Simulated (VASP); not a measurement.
Run report: Ru, potential calculation

The run: potential calculation of Ru (P6₃/mmc, 2 atoms in the cell). Method and program: Kohn-Sham DFT of a periodic cell, r2SCAN with rVV10, VASP PAW PBE potentials, recommended, no spin polarisation (VASP 6.6.1).

The structure was built on a prototype by a generator; it need not be a known phase. It belongs to a series of runs on one base structure; here: ladder = r2scan-rvv10.

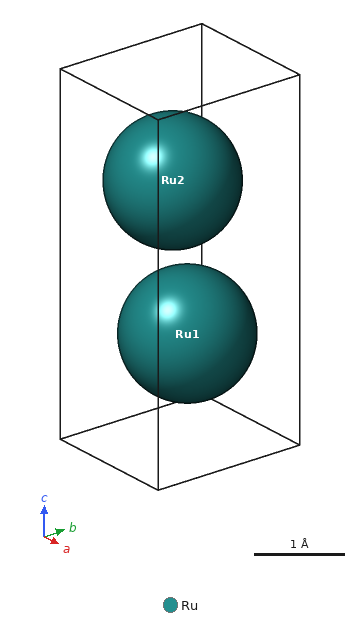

Fig. 1: The input geometry (spheres-only view of the cell of the calculation, seen slightly off an axis; atoms are numbered from 1 in the order of the input).

Summary

```json
{"quantity": "outcome", "value": "converged"}
{"quantity": "space group (tolerance 0.01 Å)", "value": "P6₃/mmc (194)"}
{"quantity": "electrons treated", "value": "28"}
{"quantity": "free energy", "value": "−50.3797 eV"}
{"quantity": "Fermi energy of the self-consistent step", "value": "12.864 eV"}
{"quantity": "gap on the k-point mesh", "value": "none (metallic)"}
{"quantity": "pressure", "value": "−0.09 GPa"}
{"quantity": "largest force (length of the vector)", "value": "under 0.001 eV/Å"}
{"quantity": "hardware", "value": "1 thread of Intel Xeon (Granite Rapids), 64 GiB of memory available, shared host"}
{"quantity": "wall time", "value": "3.3 min"}
{"quantity": "peak memory", "value": "0.28 GiB"}
```

INCAR
```
SYSTEM = Ru
  PREC = Accurate
  ENCUT = 520
  EDIFF = 1E-6
  ISMEAR = 1
  SIGMA = 0.1
  LREAL = .FALSE.
  LASPH = .TRUE.
  NELM = 60
  ALGO = Normal
  ISIF = 2
  LWAVE = .FALSE.
  LCHARG = .TRUE.
  METAGGA = R2SCAN
  LMIXTAU = .TRUE.
  LUSE_VDW = .TRUE.
  IVDW_NL = 2
  BPARAM = 11.95
  CPARAM = 0.0093
  LVHAR = .TRUE.
```

KPOINTS
```
regular mesh
0
G
  18 18 10
  0 0 0
```

POSCAR
```
Ru                                      
1.0
    2.6995483435      0.0000000000     -0.0000000000
   -1.3497741718      2.3378774481     -0.0000000000
   -0.0000000000      0.0000000000      4.2661985213
  Ru            
     2
Direct
     0.3333333300000021    0.6666666699999979    0.2500000000000000
     0.6666666699999979    0.3333333300000021    0.7500000000000000
```

Launch command:
```bash
cat potpaw_PBE.64/Ru_pv/POTCAR > POTCAR
mpirun -np 1 vasp_std > vasp.out
```

OSZICAR
```
N       E                     dE             d eps       ncg     rms          rms(c)
DAV:   1     0.257087304258E+03    0.25709E+03   -0.18539E+04  7992   0.178E+03
DAV:   2    -0.538840076794E+02   -0.31097E+03   -0.30510E+03  8464   0.511E+02
DAV:   3    -0.609874681010E+02   -0.71035E+01   -0.69134E+01  8386   0.835E+01
DAV:   4    -0.610686045375E+02   -0.81136E-01   -0.80927E-01 10532   0.764E+00
DAV:   5    -0.610697502517E+02   -0.11457E-02   -0.11456E-02  8962   0.777E-01    0.235E+01
DAV:   6    -0.510336413830E+02    0.10036E+02   -0.12341E+01  8006   0.410E+01    0.190E+00
DAV:   7    -0.497492599919E+02    0.12844E+01   -0.56156E-01  8136   0.758E+00    0.803E-01
DAV:   8    -0.502979469143E+02   -0.54869E+00   -0.62982E-01  8040   0.665E+00    0.155E+00
DAV:   9    -0.503089437344E+02   -0.10997E-01   -0.11914E-02  8166   0.115E+00    0.788E-01
DAV:  10    -0.503714873162E+02   -0.62544E-01   -0.10269E-02  8052   0.116E+00    0.431E-01
DAV:  11    -0.503717847819E+02   -0.29747E-03   -0.86914E-03  8260   0.970E-01    0.824E-02
DAV:  12    -0.503763498730E+02   -0.45651E-02   -0.38393E-03  8128   0.608E-01    0.221E-01
DAV:  13    -0.503796471184E+02   -0.32972E-02   -0.51449E-03  8110   0.768E-01    0.234E-02
DAV:  14    -0.503795350386E+02    0.11208E-03   -0.13442E-04  8798   0.122E-01    0.274E-02
DAV:  15    -0.503795325624E+02    0.24762E-05   -0.55938E-06 10226   0.162E-02    0.299E-02
DAV:  16    -0.503797137424E+02   -0.18118E-03   -0.93058E-05  8162   0.780E-02    0.269E-02
DAV:  17    -0.503796990535E+02    0.14689E-04   -0.14538E-05  8226   0.434E-02    0.199E-02
DAV:  18    -0.503797051275E+02   -0.60740E-05   -0.60254E-06  8202   0.234E-02    0.208E-02
DAV:  19    -0.503797070818E+02   -0.19543E-05   -0.76128E-07  4246   0.107E-02    0.191E-02
DAV:  20    -0.503797038680E+02    0.32138E-05   -0.40917E-08  4236   0.213E-03    0.188E-02
DAV:  21    -0.503797054523E+02   -0.15844E-05   -0.44479E-08  4218   0.212E-03    0.183E-02
DAV:  22    -0.503797046061E+02    0.84626E-06   -0.55289E-09  4210   0.720E-04
   1 F= -.50379705E+02 E0= -.50379473E+02  d E =-.694114E-03
```

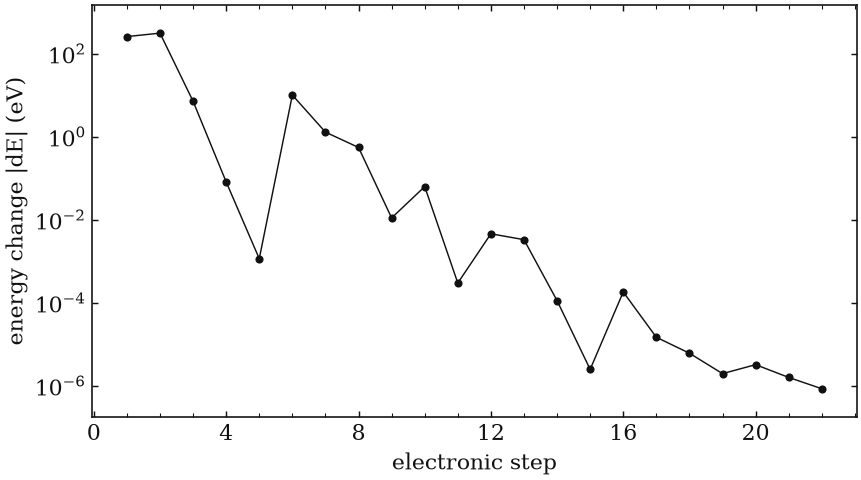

Fig. 2: Convergence of the self-consistent field: energy change |dE| against the electronic step. It takes 22 electronic steps. The density is held fixed in the first few steps, and dE rises again when its update begins.

Parts of OUTCAR
```
SYSTEM = Ru
   PREC = Accurate
   ENCUT = 520
   EDIFF = 1E-6
   ISMEAR = 1
   LREAL = .FALSE.
   LASPH = .TRUE.
   NELM = 60
   ISIF = 2
   METAGGA = R2SCAN
   IVDW_NL = 2
   BPARAM = 11.95

 ion  position               nearest neighbor table
   1  0.333  0.667  0.250-   2 2.64   2 2.64   2 2.64   2 2.64   2 2.64   2 2.64
   2  0.667  0.333  0.750-   1 2.64   1 2.64   1 2.64   1 2.64   1 2.64   1 2.64

  LATTYP: Found a hexagonal cell.
 ALAT       =     2.6995483435
 C/A-ratio  =     1.5803378856

  Lattice vectors:

 A1 = (   2.6995483435,   0.0000000000,   0.0000000000)
 A2 = (  -1.3497741718,   2.3378774481,   0.0000000000)
 A3 = (   0.0000000000,   0.0000000000,   4.2661985213)

Analysis of symmetry for initial positions (statically):
=====================================================================
 Subroutine PRICEL returns:
 Original cell was already a primitive cell.

 Routine SETGRP: Setting up the symmetry group for a
 hexagonal supercell.

 Subroutine GETGRP returns: Found 24 space group operations
 (whereof 12 operations were pure point group operations)
 out of a pool of 24 trial point group operations.

The static configuration has the point symmetry D_3d.
 The point group associated with its full space group is D_6h.

Analysis of symmetry for dynamics (positions and initial velocities):
=====================================================================
 Subroutine PRICEL returns:
 Original cell was already a primitive cell.

 Routine SETGRP: Setting up the symmetry group for a
 hexagonal supercell.

 Subroutine GETGRP returns: Found 24 space group operations
 (whereof 12 operations were pure point group operations)
 out of a pool of 24 trial point group operations.

The dynamic configuration has the point symmetry D_3d.
 The point group associated with its full space group is D_6h.

 Subroutine INISYM returns: Found 24 space group operations
 (whereof 12 operations are pure point group operations),
 and found     1 'primitive' translations

----------------------------------------------------------------------------------------

                                     Primitive cell

  volume of cell :      26.9249

  direct lattice vectors                    reciprocal lattice vectors
     2.699548344  0.000000000  0.000000000     0.370432336  0.213869209  0.000000000
    -1.349774172  2.337877448  0.000000000     0.000000000  0.427738418  0.000000000
     0.000000000  0.000000000  4.266198521     0.000000000  0.000000000  0.234400719

  length of vectors
     2.699548344  2.699548347  4.266198521     0.427738418  0.427738418  0.234400719

  position of ions in fractional coordinates (direct lattice)
     0.333333330  0.666666670  0.250000000
     0.666666670  0.333333330  0.750000000

  ion indices of the primitive-cell ions
   primitive index   ion index
                 1           1
                 2           2

----------------------------------------------------------------------------------------

 KPOINTS: regular mesh

Automatic generation of k-mesh.
 Grid dimensions read from file:
 generate k-points for:   18   18   10

 Generating k-lattice:

  Cartesian coordinates                     Fractional coordinates (reciprocal lattice)
     0.020579574  0.011881623  0.000000000     0.055555556  0.000000000  0.000000000
     0.000000000  0.023763245  0.000000000     0.000000000  0.055555556  0.000000000
     0.000000000  0.000000000  0.023440072     0.000000000  0.000000000  0.100000000

  Length of vectors
     0.023763245  0.023763245  0.023440072

  Shift w.r.t. Gamma in fractional coordinates (k-lattice)
     0.000000000  0.000000000  0.000000000

 Subroutine IBZKPT returns following result:
 ===========================================

 Found    222 irreducible k-points:

 Following reciprocal coordinates:
            Coordinates               Weight
  0.000000  0.000000  0.000000      1.000000
  0.055556  0.000000  0.000000      6.000000
  0.111111  0.000000  0.000000      6.000000
  0.166667  0.000000  0.000000      6.000000
  0.222222  0.000000  0.000000      6.000000
  0.277778  0.000000  0.000000      6.000000
  0.333333  0.000000  0.000000      6.000000
  0.388889  0.000000  0.000000      6.000000
  0.444444  0.000000  0.000000      6.000000
  0.500000  0.000000  0.000000      3.000000
  0.055556  0.055556  0.000000      6.000000
  0.111111  0.055556  0.000000     12.000000
  0.166667  0.055556  0.000000     12.000000
  0.222222  0.055556  0.000000     12.000000
  0.277778  0.055556  0.000000     12.000000
  0.333333  0.055556  0.000000     12.000000
  0.388889  0.055556  0.000000     12.000000
  0.444444  0.055556  0.000000     12.000000
  0.111111  0.111111  0.000000      6.000000
  0.166667  0.111111  0.000000     12.000000
  0.222222  0.111111  0.000000     12.000000
  0.277778  0.111111  0.000000     12.000000
  0.333333  0.111111  0.000000     12.000000
  0.388889  0.111111  0.000000     12.000000
 [... further k-points ...]
   k-points           NKPTS =    222   k-points in BZ     NKDIM =    222   number of bands    NBANDS=     18
   number of dos      NEDOS =    301   number of ions     NIONS =      2
   total plane-waves  NPLWV =  12800
   dimension x,y,z NGX =    20 NGY =   20 NGZ =   32
   dimension x,y,z NGXF=    40 NGYF=   40 NGZF=   64
   ions per type =               2
   NGX,Y,Z   is equivalent  to a cutoff of  12.32, 12.32, 12.47 a.u.
   NGXF,Y,Z  is equivalent  to a cutoff of  24.63, 24.63, 24.94 a.u.
 SYSTEM =  Ru
   PREC   = accura    normal or accurate (medium, high low for compatibility)
   ISTART =      0    job   : 0-new  1-cont  2-samecut
   ICHARG =      2    charge: 1-file 2-atom 10-const
   ISPIN  =      1    spin polarized calculation?
   LNONCOLLINEAR =      F non collinear calculations
   LSORBIT =      F    spin-orbit coupling
   LASPH  =      T    aspherical Exc in radial PAW
   ENCUT  =  520.0 eV  38.22 Ry    6.18 a.u.   5.02  5.02  7.93*2*pi/ulx,y,z
   NELM   =     60;   NELMIN=  2; NELMDL= -5     # of ELM steps
   EDIFF  = 0.1E-05   stopping-criterion for ELM
   LREAL  =      F    real-space projection
   EDIFFG = 0.1E-04   stopping-criterion for IOM
   NSW    =      0    number of steps for IOM
   IBRION =     -1    ionic relax: 0-MD 1-quasi-New 2-CG
   NFREE  =      0    steps in history (QN), initial steepest desc. (CG)
   ISIF   =      2    stress and relaxation
   ISYM   =      2    0-nonsym 1-usesym 2-fastsym
   POTIM  = 0.5000    time-step for ionic-motion
   TEBEG  =    0.0;   TEEND  =   0.0 temperature during run
   PSTRESS=    0.0 pullay stress
   NELECT =      28.0000    total number of electrons
   NUPDOWN=      -1.0000    fix difference up-down
   EMIN   =  10.00;   EMAX   =-10.00  energy-range for DOS
   EFERMI =   0.00;   METHOD = LEGACY
   ISMEAR =     1;   SIGMA  =   0.10  broadening in eV -4-tet -1-fermi 0-gaus
   EFERMI_NEDOS =   21; number of points for ismear=-14 and -15
   IALGO  =     38    algorithm
   IMIX   =      4    mixing-type and parameters
     AMIX     =   0.40;   BMIX     =  1.00
     AMIX_MAG =   1.60;   BMIX_MAG =  1.00
  volume/ion in A,a.u.               =      13.46        90.85
  Fermi-wavevector in a.u.,A,eV,Ry     =   1.658605  3.134308 37.429209  2.750969
  Thomas-Fermi vector in A             =   2.746157
   LORBIT       =      0    0 simple, 1 ext, 2 COOP (PROOUT), +10 PAW based schemes
   METAGGA = R2SCAN    functional components
   LHFCALC =     F    Hartree Fock is set to
   AEXX    =    0.0000 exact exchange contribution
   IVDW_NL    =     2    kernel type
   BPARAM     =11.9500
   IVDW    =     0    specifies the selected vdW correction
   LEPSILON=     F    determine dielectric tensor
   LRPA    =     F    only Hartree local field effects (RPA)
 non-spin polarized calculation
 Methfessel and Paxton  Order N= 1 SIGMA  =   0.10
  energy-cutoff  :      520.00
  volume of cell :       26.92
 maximum number of plane-waves:       744
 NGX is ok and might be reduce to    20
   NGX =  9   NGY =  9   NGZ = 15

 number of electron      28.0000003 magnetization

 Free energy of the ion-electron system (eV)
  ---------------------------------------------------
  ext. energy  EPLUGINS =         0.00000000
  ---------------------------------------------------
  free energy    TOTEN  =       -50.37970461 eV

  energy without entropy =      -50.37901049  energy(sigma->0) =      -50.37947323

 E-fermi :  12.8640     XC(G=0): -15.4929     alpha+bet :-20.1904

 val. band max:       12.8600577505   @ k =   0.1667   0.0000   0.4000
 cond. band min:      12.8661801914   @ k =   0.4444   0.1111   0.5000
 fundamental gap:      0.0061224409
 Fermi energy:        12.8640072574

 k-point     1 :       0.0000    0.0000    0.0000
  band No.  band energies     occupation
      1     -32.2412      2.00000
      2     -31.2047      2.00000
      3     -31.2047      2.00000
      4     -31.0155      2.00000
      5     -31.0154      2.00000
      6     -30.9685      2.00000
      7       4.4443      2.00000
      8       6.3052      2.00000
      9      10.1397      2.00000
     10      10.1397      2.00000
     11      10.3369      2.00000
     12      10.8573      2.00000
     13      10.8573      2.00000
     14      11.3902      2.00000
     15      11.3902      2.00000
     16      14.1287     -0.00000
     17      14.1287     -0.00000
     18      14.2297     -0.00000

 k-point     2 :       0.0556    0.0000    0.0000
  band No.  band energies     occupation
      1     -32.2295      2.00000
      2     -31.2296      2.00000
      3     -31.2131      2.00000
      4     -31.0417      2.00000
      5     -31.0188      2.00000
      6     -30.9739      2.00000
      7       4.5663      2.00000
      8       6.3986      2.00000
      9       9.8808      2.00000
     10      10.2379      2.00000
     11      10.5651      2.00000
     12      10.8032      2.00000
     13      10.9477      2.00000
     14      11.2727      2.00000
     15      11.3149      2.00000
     16      13.0064     -0.06170
     17      14.1757     -0.00000
     18      15.5123      0.00000

 k-point     3 :       0.1111    0.0000    0.0000
  band No.  band energies     occupation
      1     -32.1949      2.00000
      2     -31.3016      2.00000
      3     -31.2371      2.00000
      4     -31.1163      2.00000
      5     -31.0288      2.00000
      6     -30.9902      2.00000
      7       4.9186      2.00000
      8       6.6543      2.00000
      9       9.5104      2.00000
     10      10.5278      2.00000
     11      10.6309      2.00000
     12      10.8388      2.00000
     13      10.9165      2.00000
     14      11.1139      2.00000
     15      11.2139      2.00000
     16      12.1510      2.00000
     17      14.2954     -0.00000
     18      16.9366      0.00000

 k-point     4 :       0.1667    0.0000    0.0000
  band No.  band energies     occupation
      1     -32.1397      2.00000
      2     -31.4119      2.00000
      3     -31.2728      2.00000
      4     -31.2285      2.00000
      5     -31.0448      2.00000
      6     -31.0175      2.00000
      7       5.4557      2.00000
      8       6.9839      2.00000
      9       9.1669      2.00000
     10      10.0724      2.00000
     11      10.4531      2.00000
     12      10.8396      2.00000
     13      10.9944      2.00000
     14      11.3289      2.00000
     15      11.6399      2.00000
     16      11.6798      2.00000
     17      14.4447     -0.00000
     18      18.4165      0.00000

 k-point     5 :       0.2222    0.0000    0.0000
  band No.  band energies     occupation
      1     -32.0673      2.00000
      2     -31.5472      2.00000
      3     -31.3627      2.00000
      4     -31.3153      2.00000
      5     -31.0656      2.00000
      6     -31.0556      2.00000
      7       6.0819      2.00000
      8       7.2033      2.00000
      9       9.0174      2.00000
     10       9.2342      2.00000
     11      10.3478      2.00000
     12      10.5422      2.00000
     13      11.3809      2.00000
     14      11.6096      2.00000
     15      11.8803      2.00000
     16      12.1979      2.00000
     17      14.5886     -0.00000
     18      19.9189      0.00000

 [... the levels of 18 k-points are left out ...]

 k-point    24 :       0.3889    0.1111    0.0000
  band No.  band energies     occupation
      1     -31.9806      2.00000
      2     -31.7760      2.00000
      3     -31.7071      2.00000
      4     -31.5008      2.00000
      5     -31.2911      2.00000
      6     -31.2056      2.00000
      7       6.7623      2.00000
      8       7.1281      2.00000
      9       7.4839      2.00000
     10       9.6367      2.00000
     11      10.2910      2.00000
     12      10.6287      2.00000
     13      11.2429      2.00000
     14      14.0851     -0.00000
     15      14.4324     -0.00000
     16      14.7424     -0.00000
     17      16.8314      0.00000
     18      20.6827      0.00000

 [... further k-points ...]

------------------------ aborting loop because EDIFF is reached ----------------------------------------

  FORCE on cell =-STRESS in cart. coord.  units (eV):
  Direction    XX          YY          ZZ          XY          YZ          ZX
  --------------------------------------------------------------------------------------
  -------------------------------------------------------------------------------------
  Total       -0.0100564     -0.0100564     -0.0236762      0.0000000      0.0000000      0.0000000
  in kB       -0.5984128     -0.5984128     -1.4088616      0.0000000      0.0000000      0.0000000
  external PRESSURE =      -0.8685624 kB  Pullay stress =       0.0000000 kB

 VOLUME and BASIS-vectors are now :
 -----------------------------------------------------------------------------
  energy-cutoff  :      520.00
  volume of cell :       26.92
      direct lattice vectors                 reciprocal lattice vectors
     2.699548344  0.000000000  0.000000000     0.370432336  0.213869209  0.000000000
    -1.349774172  2.337877448  0.000000000     0.000000000  0.427738418  0.000000000
     0.000000000  0.000000000  4.266198521     0.000000000  0.000000000  0.234400719

 POSITION                                       TOTAL-FORCE (eV/Angst)
 -----------------------------------------------------------------------------------
     -0.00000      1.55858      1.06655         0.000000      0.000000      0.000000
      1.34977      0.77929      3.19965        -0.000000     -0.000000      0.000000
 -----------------------------------------------------------------------------------
    total drift:                               -0.000004      0.000003     -0.000000

  FREE ENERGIE OF THE ION-ELECTRON SYSTEM (eV)
  ---------------------------------------------------
  free  energy   TOTEN  =       -50.3797046061 eV

  energy  without entropy=      -50.3790104917  energy(sigma->0) =      -50.37947323
```

CONTCAR
```
Ru
   1.00000000000000
     2.6995483435000001    0.0000000000000000    0.0000000000000000
    -1.3497741718000000    2.3378774481000000    0.0000000000000000
     0.0000000000000000    0.0000000000000000    4.2661985212999998
  Ru
     2
Direct
     0.3333333300000021    0.6666666699999979    0.2500000000000000
     0.6666666699999979    0.3333333300000021    0.7500000000000000

  0.00000000E+00  0.00000000E+00  0.00000000E+00
  0.00000000E+00  0.00000000E+00  0.00000000E+00
```
